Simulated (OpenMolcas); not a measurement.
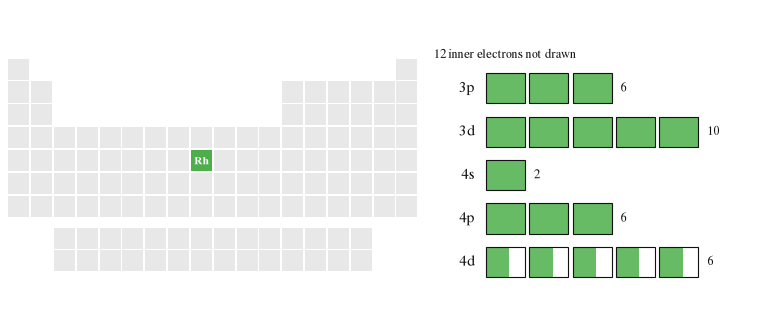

Left, the place of rhodium in the periodic table; right, the outer shells of the leading configuration of the lowest level: a box for each of the 2l + 1 orbitals, shaded by the share of the shell that is filled, with the electron count at the right.

# Multiconfigurational calculation for Rh³⁺ complex (part 1 of 2)

- system: Rh³⁺ with 6 ligands (O; octahedron, 2.106 Å), embedded in MgO by model potentials and point charges, whose field is part of the energies.
- method: state-averaged CASSCF, active space 6 electrons in the shell 4d, basis ANO-RCC-VTZP on the metal and ANO-RCC-VDZP on the ligands, DKH2 scalar Hamiltonian, spin-orbit coupling by RASSI with atomic mean-field integrals (OpenMolcas)

**Input**
```
&GATEWAY
Basis set
Rh.ANO-RCC-VTZP.
Rh1 0.0 0.0 0.0 Angstrom
End of basis
Basis set
O.ANO-RCC-VDZP.
L1 2.106000 0.000000 0.000000 Angstrom
L2 0.000000 2.106000 0.000000 Angstrom
L3 0.000000 0.000000 2.106000 Angstrom
End of basis
Basis set
Mg.EMB-AIMP.Pascual.10s4p.1s1p.ECP.MgO.
PseudoCharge
* 3 symmetry-unique lattice sites within 7.6 angstrom
End of basis
Basis set
Mg.EMB-AIMP.Pascual.0s.0s.ECP.MgO.
PseudoCharge
* 40 symmetry-unique lattice sites within 7.6 angstrom
End of basis
Basis set
O.EMB-AIMP.Pascual.0s.0s.ECP.MgO.
PseudoCharge
* 55 symmetry-unique lattice sites within 7.6 angstrom
End of basis
Symmetry
XYZ
AngMom=0.0 0.0 0.0
AMFI
RICD
XField
997 Angstrom 0
* Evjen-weighted lattice charges
&SEWARD
&RASSCF
FileOrb=start.orb
Symmetry=1
Spin=5
nActEl=6 0 0
Inactive=24 24
Ras2=5 0
CIRoot=5 5 1
SDav=5
CIMx=300
Iter=150 100
PrWF=0.3
OrbListing=Nothing
MaxOrb=0
LevShft=1.0
>>> COPY $Project.JobIph JOB001
&RASSCF
FileOrb=start.orb
Symmetry=1
Spin=3
nActEl=6 0 0
Inactive=24 24
Ras2=5 0
CIRoot=45 45 1
SDav=45
CIMx=300
Iter=150 100
PrWF=0.3
OrbListing=Nothing
MaxOrb=0
LevShft=1.0
>>> COPY $Project.JobIph JOB002
&RASSCF
FileOrb=start.orb
Symmetry=1
Spin=1
nActEl=6 0 0
Inactive=24 24
Ras2=5 0
CIRoot=50 50 1
SDav=50
CIMx=300
Iter=150 100
PrWF=0.3
OrbListing=Nothing
MaxOrb=0
LevShft=1.0
>>> COPY $Project.JobIph JOB003
&RASSI
NrOfJobIphs=3 5 45 50
1 2 3 4 5
1 2 3 4 5 6 7 8 9 10 11 12 13 14 15 16 17 18 19 20 21 22 23 24 25 26 27
28 29 30 31 32 33 34 35 36 37 38 39 40 41 42 43 44 45
1 2 3 4 5 6 7 8 9 10 11 12 13 14 15 16 17 18 19 20 21 22 23 24 25 26 27
28 29 30 31 32 33 34 35 36 37 38 39 40 41 42 43 44 45 46 47 48 49 50
IphNames
JOB001
JOB002
JOB003
EJob
SpinOrbit
DIPRint=1.0
SOCoupling=1000.0
Subsets=2
Property=9
'ANGMOM' 1 'ANGMOM' 2 'ANGMOM' 3 'MLTPL  1' 1 'MLTPL  1' 2 'MLTPL  1' 3
'AMFI' 1 'AMFI' 2 'AMFI' 3
SOProperty=3
'ANGMOM' 1 'ANGMOM' 2 'ANGMOM' 3
```

The file start.orb holds starting orbitals from an earlier step. A driver script formed the levels outside the program, from RASSI's spin-orbit matrix and the active-space energies, averaged over the components of each term or state.

Command:
```bash
OMP_NUM_THREADS=1 MOLCAS_MEM=2457 MOLCAS_PROJECT=a pymolcas a.inp > a.log  # once for each step of the input, in one work folder
```

**The program's output (extracts)**
```
--- SEWARD ---
Basis set label: RH.ANO-RCC...7S6P4D2F1G.

      Electronic valence basis set:
      ------------------
      Associated Effective Charge  45.000000 au
      Associated Actual Charge     45.000000 au
      Nuclear Model: Point charge

      Shell  nPrim  nBasis  Cartesian Spherical Contaminant
         s      21       7        X
         p      18       6        X
         d      13       4                 X
         f       6       2                 X
         g       4       1                 X
                  Relativistic Douglas-Kroll-Hess integrals:
                    - DKH order of Hamiltonian: 2
                    - DKH order of Properties : 0
                  Atomic mean-field integrals
--- RASSCF ---
Wave function specifications:
      -----------------------------

      Number of closed shell electrons          96
      Number of electrons in active shells       6
      Max number of holes in RAS1 space          0
      Max nr of electrons in RAS3 space          0
      Number of inactive orbitals               48
      Number of active orbitals                  5
      Number of secondary orbitals             123
      Spin quantum number                      2.0
      State symmetry                             1
Orbital specifications:
      -----------------------

      Symmetry species                           1   2
                                                ag  au
      Frozen orbitals                            0   0
      Inactive orbitals                         24  24
      Active orbitals                            5   0
      RAS1 orbitals                              0   0
      RAS2 orbitals                              5   0
      RAS3 orbitals                              0   0
      Secondary orbitals                        61  62
      Deleted orbitals                           0   0
      Number of basis functions                 90  86
      Number of CSFs                             5
      Number of root(s) required                 5
      Iter CI   SX   CI       RASSCF       Energy    max ROT     max BLB   max BLB  Level Ln srch  Step   QN
          iter iter root      energy       change     param      element    value   shift minimum  type update
 Nr of preliminary CI iterations:   1
      Total energies have been shifted. Add                -5000.00 au
        1   1   11    0  -237.29070676    0.00E+00  -7.40E-02   11  48 2 -4.62E-01*  1.50   0.00    SX    NO
        2   1   12    0  -238.98732017   -1.70E+00* -9.28E-02   12  32 2  2.20E-01*  1.17   0.00    SX    NO
        3   1   12    0  -239.42678724   -4.39E-01* -7.04E-02   12  32 2  9.03E-02*  0.95   0.00    SX    NO
        4   1   12    0  -239.50694155   -8.02E-02* -3.90E-02   24  27 1  3.62E-02*  0.86   0.00    SX    NO
        5   1   11    0  -239.52923175   -2.23E-02* -3.93E-02   24  27 1  2.18E-02*  0.83   2.26    LS   YES
        6   1   11    0  -239.53901413   -9.78E-03*  1.58E-02   25  31 1 -1.70E-02*  0.80   1.25    QN   YES
        7   1   10    0  -239.54172144   -2.71E-03*  9.61E-03   28  34 1 -7.38E-03*  0.80   1.64    LS   YES
        8   1   10    0  -239.54220690   -4.85E-04*  1.64E-03    7  42 2 -6.89E-03*  0.80   1.06    QN   YES
        9   1   10    0  -239.54253487   -3.28E-04* -1.02E-03   13  62 1 -2.04E-03*  0.79   1.35    QN   YES
       10   1    9    0  -239.54257940   -4.45E-05*  9.19E-04   24  27 1  5.96E-04*  0.80   1.09    QN   YES
       11   1    8    0  -239.54258411   -4.71E-06*  6.18E-04    9  44 2  3.64E-04*  0.79   1.45    QN   YES
       12   1    7    0  -239.54258559   -1.48E-06* -1.77E-04   17  54 1  1.10E-04*  0.79   1.19    QN   YES
       13   1    7    0  -239.54258577   -1.84E-07* -8.59E-05   24  44 2  4.29E-05   0.79   1.48    LS   YES
       14   1    7    0  -239.54258580   -2.92E-08*  3.15E-05   24  44 2  4.41E-05   0.79   0.99    QN   YES
       15   1    6    0  -239.54258582   -2.51E-08*  4.72E-05    7  32 2  1.57E-05   0.79   2.50    LS   YES
       16   1    6    0  -239.54258583   -7.26E-09   1.92E-05    8  50 1  3.49E-05   0.79   0.70    QN   YES
      Convergence after 16 iterations
       17   1    6    0  -239.54258584   -6.50E-09   1.92E-05   24  34 2  1.12E-05   0.79   0.70    QN   YES
      Natural orbitals and occupation numbers for root  1
      sym 1:   2.000000   1.000000   1.000000   1.000000   1.000000
      Natural orbitals and occupation numbers for root  2
      sym 1:   1.000000   1.000000   1.000000   2.000000   1.000000
      Natural orbitals and occupation numbers for root  3
      sym 1:   1.000000   2.000000   1.000000   1.000000   1.000000
::    RASSCF root number  1 Total energy:  -5239.58625786
::    RASSCF root number  2 Total energy:  -5239.58625786
::    RASSCF root number  3 Total energy:  -5239.58625786
::    RASSCF root number  4 Total energy:  -5239.47707781
::    RASSCF root number  5 Total energy:  -5239.47707781
--- RASSCF ---
Wave function specifications:
      -----------------------------

      Number of closed shell electrons          96
      Number of electrons in active shells       6
      Max number of holes in RAS1 space          0
      Max nr of electrons in RAS3 space          0
      Number of inactive orbitals               48
      Number of active orbitals                  5
      Number of secondary orbitals             123
      Spin quantum number                      1.0
      State symmetry                             1
Orbital specifications:
      -----------------------

      Symmetry species                           1   2
                                                ag  au
      Frozen orbitals                            0   0
      Inactive orbitals                         24  24
      Active orbitals                            5   0
      RAS1 orbitals                              0   0
      RAS2 orbitals                              5   0
      RAS3 orbitals                              0   0
      Secondary orbitals                        61  62
      Deleted orbitals                           0   0
      Number of basis functions                 90  86
      Number of CSFs                            45
      Number of root(s) required                45
      Iter CI   SX   CI       RASSCF       Energy    max ROT     max BLB   max BLB  Level Ln srch  Step   QN
          iter iter root      energy       change     param      element    value   shift minimum  type update
 Nr of preliminary CI iterations:   1
      Total energies have been shifted. Add                -5000.00 au
        1   1   10    0  -239.43994326    0.00E+00  -1.23E-02   26  32 1 -1.21E-02*  0.80   0.00    SX    NO
        2   1   10    0  -239.44168508   -1.74E-03*  8.22E-03   26  32 1 -8.17E-03*  0.79   0.00    SX    NO
        3   1   10    0  -239.44245273   -7.68E-04*  5.93E-03   26  32 1 -5.13E-03*  0.79   0.00    SX    NO
        4   1    9    0  -239.44281029   -3.58E-04* -4.22E-03   19  26 1 -3.57E-03*  0.79   0.00    SX    NO
        5   1    9    0  -239.44298100   -1.71E-04* -6.15E-03   19  26 1 -2.57E-03*  0.79   2.50    LS   YES
        6   1    9    0  -239.44311976   -1.39E-04* -3.42E-03   19  26 1 -1.12E-03*  0.79   1.56    LS   YES
        7   1    8    0  -239.44314053   -2.08E-05*  4.93E-04   18  30 1 -8.44E-04*  0.79   1.02    QN   YES
        8   1    8    0  -239.44314411   -3.58E-06*  7.37E-04   18  30 1 -5.43E-04*  0.79   2.50    LS   YES
        9   1    7    0  -239.44314679   -2.68E-06*  4.11E-04   17  27 1 -1.68E-04*  0.79   1.34    QN   YES
       10   1    7    0  -239.44314731   -5.27E-07* -1.86E-04   16  32 2  1.16E-04*  0.79   1.35    QN   YES
       11   1    7    0  -239.44314744   -1.28E-07* -7.99E-05   18  30 1  6.63E-05   0.79   1.43    LS   YES
       12   1    6    0  -239.44314745   -1.14E-08* -3.10E-05   18  30 1  7.07E-05   0.79   0.95    QN   YES
       13   1    6    0  -239.44314747   -1.55E-08* -1.98E-05   18  30 1  3.38E-05   0.79   1.49    QN   YES
       14   1    5    0  -239.44314748   -1.57E-08* -5.04E-06   18  30 1  6.68E-06   0.79   1.00    QN   YES
       15   1    4    0  -239.44314749   -5.81E-09  -2.29E-06   18  30 1  2.96E-06   0.79   1.00    QN   YES
      Convergence after 15 iterations
       16   1    4    0  -239.44314749   -4.91E-11  -2.29E-06   24  34 2  9.57E-07   0.79   1.00    QN   YES
      Natural orbitals and occupation numbers for root  1
      sym 1:   1.011454   1.983569   1.009922   1.983569   0.011487
      Natural orbitals and occupation numbers for root  2
      sym 1:   1.983569   1.983523   1.009874   1.011500   0.011534
      Natural orbitals and occupation numbers for root  3
      sym 1:   1.983569   1.011500   0.011534   1.983523   1.009874
::    RASSCF root number  1 Total energy:  -5239.61964986
::    RASSCF root number  2 Total energy:  -5239.61964986
::    RASSCF root number  3 Total energy:  -5239.61964986
::    RASSCF root number  4 Total energy:  -5239.59593553
::    RASSCF root number  5 Total energy:  -5239.59593553
::    RASSCF root number  6 Total energy:  -5239.59593553
::    RASSCF root number  7 Total energy:  -5239.51736865
::    RASSCF root number  8 Total energy:  -5239.51736865
::    RASSCF root number  9 Total energy:  -5239.51736865
::    RASSCF root number 10 Total energy:  -5239.51459536
::    RASSCF root number 11 Total energy:  -5239.51459536
::    RASSCF root number 12 Total energy:  -5239.51459536
::    RASSCF root number 13 Total energy:  -5239.50184241
::    RASSCF root number 14 Total energy:  -5239.50184241
::    RASSCF root number 15 Total energy:  -5239.50184241
::    RASSCF root number 16 Total energy:  -5239.50172238
::    RASSCF root number 17 Total energy:  -5239.50172237
::    RASSCF root number 18 Total energy:  -5239.49040976
::    RASSCF root number 19 Total energy:  -5239.49040976
::    RASSCF root number 20 Total energy:  -5239.49040976
::    RASSCF root number 21 Total energy:  -5239.45163012
::    RASSCF root number 22 Total energy:  -5239.43134436
::    RASSCF root number 23 Total energy:  -5239.43134436
::    RASSCF root number 24 Total energy:  -5239.43134436
::    RASSCF root number 25 Total energy:  -5239.40823052
::    RASSCF root number 26 Total energy:  -5239.40823052
::    RASSCF root number 27 Total energy:  -5239.39989166
::    RASSCF root number 28 Total energy:  -5239.39989166
::    RASSCF root number 29 Total energy:  -5239.39989166
::    RASSCF root number 30 Total energy:  -5239.39747654
--- RASSCF ---
Wave function specifications:
      -----------------------------

      Number of closed shell electrons          96
      Number of electrons in active shells       6
      Max number of holes in RAS1 space          0
      Max nr of electrons in RAS3 space          0
      Number of inactive orbitals               48
      Number of active orbitals                  5
      Number of secondary orbitals             123
      Spin quantum number                      0.0
      State symmetry                             1
Orbital specifications:
      -----------------------

      Symmetry species                           1   2
                                                ag  au
      Frozen orbitals                            0   0
      Inactive orbitals                         24  24
      Active orbitals                            5   0
      RAS1 orbitals                              0   0
      RAS2 orbitals                              5   0
      RAS3 orbitals                              0   0
      Secondary orbitals                        61  62
      Deleted orbitals                           0   0
      Number of basis functions                 90  86
      Number of CSFs                            50
      Number of root(s) required                50
      Iter CI   SX   CI       RASSCF       Energy    max ROT     max BLB   max BLB  Level Ln srch  Step   QN
          iter iter root      energy       change     param      element    value   shift minimum  type update
 Nr of preliminary CI iterations:   1
      Total energies have been shifted. Add                -5000.00 au
        1   1    9    0  -239.39505560    0.00E+00  -6.47E-03   26  32 1 -5.79E-03*  0.78   0.00    SX    NO
        2   1   10    0  -239.39549821   -4.43E-04*  4.22E-03   26  32 1 -4.24E-03*  0.77   0.00    SX    NO
        3   1    9    0  -239.39569400   -1.96E-04*  3.13E-03   21  26 1 -2.65E-03*  0.77   0.00    SX    NO
        4   1    9    0  -239.39578597   -9.20E-05* -2.23E-03   21  26 1 -1.89E-03*  0.77   0.00    SX    NO
        5   1    9    0  -239.39583040   -4.44E-05* -3.30E-03   21  26 1 -1.38E-03*  0.77   2.50    LS   YES
        6   1    8    0  -239.39586726   -3.69E-05* -1.88E-03   21  26 1 -6.36E-04*  0.77   1.57    LS   YES
        7   1    8    0  -239.39587292   -5.65E-06*  3.24E-04   18  30 1 -4.07E-04*  0.77   1.01    QN   YES
        8   1    7    0  -239.39587417   -1.26E-06*  4.85E-04   18  30 1 -2.95E-04*  0.77   2.50    LS   YES
        9   1    8    0  -239.39587483   -6.56E-07*  3.28E-04   12  51 1 -4.09E-04*  0.77   0.95    QN   YES
       10   1    7    0  -239.39587526   -4.34E-07* -3.43E-05   16  32 2  8.35E-05   0.77   0.98    QN   YES
       11   1    6    0  -239.39587529   -3.28E-08* -5.14E-05   16  32 2  4.35E-05   0.77   2.50    LS   YES
       12   1    6    0  -239.39587530   -8.99E-09   9.33E-06   10  32 2 -2.90E-05   0.77   0.67    QN   YES
      Convergence after 12 iterations
       13   1    6    0  -239.39587532   -1.70E-08*  9.33E-06   18  30 1  9.95E-06   0.77   0.67    QN   YES
      Natural orbitals and occupation numbers for root  1
      sym 1:   1.990748   1.990748   0.013878   1.990748   0.013878
      Natural orbitals and occupation numbers for root  2
      sym 1:   1.001604   1.993465   0.011139   1.993411   1.000381
      Natural orbitals and occupation numbers for root  3
      sym 1:   1.993465   1.993352   1.000322   1.001664   0.011198
::    RASSCF root number  1 Total energy:  -5239.69337659
::    RASSCF root number  2 Total energy:  -5239.59300699
::    RASSCF root number  3 Total energy:  -5239.59300699
::    RASSCF root number  4 Total energy:  -5239.59300699
::    RASSCF root number  5 Total energy:  -5239.55027503
::    RASSCF root number  6 Total energy:  -5239.55027503
::    RASSCF root number  7 Total energy:  -5239.55027503
::    RASSCF root number  8 Total energy:  -5239.48540730
::    RASSCF root number  9 Total energy:  -5239.48540730
::    RASSCF root number 10 Total energy:  -5239.48540730
::    RASSCF root number 11 Total energy:  -5239.48260921
::    RASSCF root number 12 Total energy:  -5239.48260921
::    RASSCF root number 13 Total energy:  -5239.47842455
::    RASSCF root number 14 Total energy:  -5239.45620384
::    RASSCF root number 15 Total energy:  -5239.45620384
::    RASSCF root number 16 Total energy:  -5239.45620384
::    RASSCF root number 17 Total energy:  -5239.45592577
::    RASSCF root number 18 Total energy:  -5239.45592577
::    RASSCF root number 19 Total energy:  -5239.45592577
::    RASSCF root number 20 Total energy:  -5239.45136261
::    RASSCF root number 21 Total energy:  -5239.41921964
::    RASSCF root number 22 Total energy:  -5239.41921964
::    RASSCF root number 23 Total energy:  -5239.39953836
::    RASSCF root number 24 Total energy:  -5239.39953836
::    RASSCF root number 25 Total energy:  -5239.39953836
::    RASSCF root number 26 Total energy:  -5239.37640239
::    RASSCF root number 27 Total energy:  -5239.37640239
::    RASSCF root number 28 Total energy:  -5239.36573123
::    RASSCF root number 29 Total energy:  -5239.36191310
::    RASSCF root number 30 Total energy:  -5239.36172477
```

(Continued in part 2.) Outcome of the run: converged.

The OpenMolcas run behind this (19 atoms in its input) took 79 s (wall time) on one thread of Arm Neoverse V1. The host was shared, so the time is rough.
